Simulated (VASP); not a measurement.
# MgI2: band edges, masses and strain, part 3 of 8

Wanted: where the band edges of MgI2 lie, how heavy the carriers are and how strain moves the gap. The cell is generated by rule, not measured, and may not be a known phase.

VASP 6.6.1, plane waves and PAW; the level of theory is named at each step.

Still holding for the runs below: LASPH is switched on together with spin-orbit coupling, so the change from the scalar run holds both.

So far, least gap on mesh and path (eV): step 3 (bands on a dense mesh, PBE) 0.342; step 5 (bands with spin-orbit coupling, PBE, spin-orbit coupling) 0.356.

### Step 6. Effective masses with spin-orbit coupling

Level of this step: PBE, spin-orbit coupling; plane waves and PAW (Mg, I); invented cell (VASP).

The masses are taken again with the coupling, at the edges of the step before.

Input file INCAR:

```
SYSTEM = MgI2
PREC = Accurate
ENCUT = 400
EDIFF = 1E-08
NELM = 100
ISMEAR = 0
SIGMA = 0.02
LREAL = .FALSE.
ALGO = Normal
GGA = PE
LNONCOLLINEAR = .TRUE.
MAGMOM = 0 0 0 0 0 0 0 0 0
NBANDS = 28
GGA_COMPAT = .FALSE.
LASPH = .TRUE.
LSORBIT = .TRUE.
LORBIT = 11
LWAVE = .FALSE.
LCHARG = .FALSE.
KPAR = 4
```

Input file POSCAR:

```
MgI2
1.0
    0.0000000000      3.5065900000      3.5065900000
    3.5065900000      0.0000000000      3.5065900000
    3.5065900000      3.5065900000      0.0000000000
Mg I
1 2
Direct
    0.0000000000      0.0000000000      0.0000000000
    0.2500000000      0.2500000000      0.2500000000
    0.7500000000      0.7500000000      0.7500000000
```

Input file KPOINTS:

```
Automatic mesh
0
Gamma
8 8 8
0 0 0
```

Input file KPOINTS_OPT:

```
points round the band edges
26
Reciprocal
  0.5000000000   0.5000000000   0.0000000000 1
  0.5000000000   0.5000000000   0.0000000000 1
  0.5000000000   0.4955352709  -0.0044647291 1
  0.5000000000   0.5044647291   0.0044647291 1
  0.4955352709   0.5000000000  -0.0044647291 1
  0.5044647291   0.5000000000   0.0044647291 1
  0.4955352709   0.4955352709   0.0000000000 1
  0.5044647291   0.5044647291   0.0000000000 1
  0.5000000000   0.4832572660  -0.0167427340 1
  0.5000000000   0.5167427340   0.0167427340 1
  0.4832572660   0.5000000000  -0.0167427340 1
  0.5167427340   0.5000000000   0.0167427340 1
  0.4832572660   0.4832572660   0.0000000000 1
  0.5167427340   0.5167427340   0.0000000000 1
  0.5000000000   0.4955352709  -0.0044647291 1
  0.5000000000   0.5044647291   0.0044647291 1
  0.4955352709   0.5000000000  -0.0044647291 1
  0.5044647291   0.5000000000   0.0044647291 1
  0.4955352709   0.4955352709   0.0000000000 1
  0.5044647291   0.5044647291   0.0000000000 1
  0.5000000000   0.4832572660  -0.0167427340 1
  0.5000000000   0.5167427340   0.0167427340 1
  0.4832572660   0.5000000000  -0.0167427340 1
  0.5167427340   0.5000000000   0.0167427340 1
  0.4832572660   0.4832572660   0.0000000000 1
  0.5167427340   0.5167427340   0.0000000000 1
```

PAW data sets: Mg and I (PBE family, release 64).

The run is started by

```
$ mpirun -np 4 vasp_ncl
```

Output:

```text
[... set-up lines as in an earlier step ...]
 entering main loop
       N       E                     dE             d eps       ncg     rms          rms(c)
[... 12 cycles as in an earlier step ...]
DAV:  13    -0.615547716962E+01   -0.19556E-05   -0.21059E-06  2020   0.846E-03    0.330E-03
DAV:  14    -0.615547788663E+01   -0.71701E-06   -0.89356E-07  1728   0.548E-03    0.130E-03
DAV:  15    -0.615547797014E+01   -0.83511E-07   -0.18496E-08  1924   0.751E-04    0.644E-04
DAV:  16    -0.615547796768E+01    0.24629E-08   -0.10518E-09  1252   0.214E-04
   1 F= -.61554780E+01 E0= -.61554780E+01  d E =-.136229E-26  mag=     0.0000     0.0000    -0.0000
 Start KPOINTS_OPT (optional k-point list driver)
k-point batch [1-26\26]
       N       E                     dE             ncg
DAV:   1     0.195480313578E+04   -0.83462E+04     1456
DAV:   2     0.224294161047E+03   -0.17305E+04     2084
DAV:   3     0.911462173327E+02   -0.13315E+03     1808
DAV:   4     0.884327376401E+02   -0.27135E+01     2144
DAV:   5     0.883860874593E+02   -0.46650E-01     1952
DAV:   6     0.883839086150E+02   -0.21788E-02     2216
DAV:   7     0.883838662429E+02   -0.42372E-04     1984
DAV:   8     0.883838640046E+02   -0.22383E-05     2196
DAV:   9     0.883838639315E+02   -0.73041E-07     1744
DAV:  10     0.883838639282E+02   -0.33616E-08     1636
```

The job ended after 65 s (4 MPI ranks of AMD EPYC 7R43, shared host; peak memory 1.4 GiB; 4.3 min of CPU time).

Parts of OUTCAR (step 6):

```text
   NELECT =      16.0000    total number of electrons

 E-fermi :   5.8864

 k-point     3 :       0.2500    0.0000    0.0000
  band No.  band energies     occupation
    ...
     12       2.6349      1.00000
     13       3.3512      1.00000
     14       3.3512      1.00000
     15       3.6654      1.00000
     16       3.6654      1.00000
     17       7.9024      0.00000
     18       7.9024      0.00000
     19       8.8372      0.00000
     20       8.8372      0.00000
     21       8.8826      0.00000
    ...

  Total        5.3613036      5.3613036      5.3613036      0.0000000      0.0000000      0.0000000
  in kB       99.6084121     99.6084121     99.6084121      0.0000000      0.0000000      0.0000000
  external PRESSURE =      99.6084121 kB  Pullay stress =       0.0000000 kB

 POSITION                                       TOTAL-FORCE (eV/Angst)
 -----------------------------------------------------------------------------------
      0.00000      0.00000      0.00000         0.000000      0.000000      0.000000
      1.75330      1.75330      1.75330        -0.000000     -0.000000     -0.000000
      5.25989      5.25989      5.25989         0.000000     -0.000000     -0.000000
 -----------------------------------------------------------------------------------
    total drift:                               -0.000000      0.000000      0.000000

  FREE ENERGIE OF THE ION-ELECTRON SYSTEM (eV)
  ---------------------------------------------------
  free  energy   TOTEN  =        -6.1554779677 eV

  energy  without entropy=       -6.1554779677  energy(sigma->0) =       -6.15547797

 Spin-Orbit-Coupling matrix elements
 Ion:    1  E_soc:     -0.0000262
 Ion:    2  E_soc:     -0.2702934
 Ion:    3  E_soc:     -0.2702934

 magnetization (x)
# of ion       s       p       d       tot
------------------------------------------
    1        0.000   0.000  -0.000   0.000
    2        0.000  -0.000   0.000  -0.000
    3        0.000   0.000   0.000   0.000
--------------------------------------------------
tot          0.000  -0.000   0.000  -0.000

 magnetization (y)
# of ion       s       p       d       tot
------------------------------------------
    1        0.000   0.000  -0.000   0.000
    2        0.000  -0.000   0.000  -0.000
    3        0.000   0.000   0.000   0.000
--------------------------------------------------
tot          0.000  -0.000  -0.000  -0.000

 magnetization (z)
# of ion       s       p       d       tot
------------------------------------------
    1        0.000   0.000  -0.000   0.000
    2       -0.000  -0.000  -0.000  -0.000
    3        0.000  -0.000   0.000  -0.000
--------------------------------------------------
tot          0.000  -0.000  -0.000  -0.000

[... 13 parts as in an earlier step ...]

[... 4 further parts left out ...]
```

Numbers from this step:

* SCF cycles: 16
* Fermi energy: 5.886 eV
* pressure: 9.961 GPa

The spin moment in the PAW sphere vanishes on all atoms.

On-site spin-orbit energy by atom:

| atom | on-site spin-orbit energy (eV) |
| --- | --- |
| Mg1 | 0.000 |
| I2 | -0.270 |
| I3 | -0.270 |

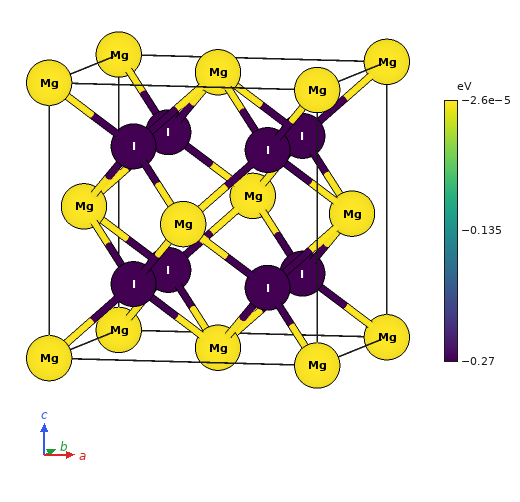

Atoms coloured by on-site spin-orbit energy. Some periodic images of atoms are drawn too.

Central differences; holes have negative curvature. Effective masses along the Cartesian axes:

| edge | band from the gap | direction | step (Å⁻¹) | mass (electron masses) |
| --- | --- | --- | --- | --- |
| VBM | -1 | x | 0.008 | -1.274 |
| VBM | -2 | x | 0.008 | -1.274 |
| VBM | -1 | y | 0.008 | -1.274 |
| VBM | -2 | y | 0.008 | -1.274 |
| VBM | -1 | z | 0.008 | -0.1895 |
| VBM | -2 | z | 0.008 | -0.1895 |
| VBM | -1 | x | 0.03 | -1.282 |
| VBM | -2 | x | 0.03 | -1.282 |
| VBM | -1 | y | 0.03 | -1.282 |
| VBM | -2 | y | 0.03 | -1.282 |
| VBM | -1 | z | 0.03 | -0.1902 |
| VBM | -2 | z | 0.03 | -0.1902 |
| CBM | 1 | x | 0.008 | 0.3303 |
| CBM | 2 | x | 0.008 | 0.3303 |
| CBM | 1 | y | 0.008 | 0.3303 |
| CBM | 2 | y | 0.008 | 0.3303 |
| CBM | 1 | z | 0.008 | 1.255 |
| CBM | 2 | z | 0.008 | 1.255 |
| CBM | 1 | x | 0.03 | 0.331 |
| CBM | 2 | x | 0.03 | 0.331 |
| CBM | 1 | y | 0.03 | 0.331 |
| CBM | 2 | y | 0.03 | 0.331 |
| CBM | 1 | z | 0.03 | 1.256 |
| CBM | 2 | z | 0.03 | 1.256 |

(Continued in part 4 of 8.)

[Lines on the potential files, build, host, timing and source positions are cut from VASP's logs without a mark.]

[Logs are printed without paths, hosts, clocks, repeated set-up lines and the standing remarks that a program may print on its own settings, such as how far it seeks lower states.]

[Hosts, paths, dates, database ids (printed as entryN), source tags and the programs' standing remarks are cut or masked in the printed files.]

[In band tables of VASP the shares of atoms and orbitals are scaled to a sum of 1 inside the atoms' spheres.]
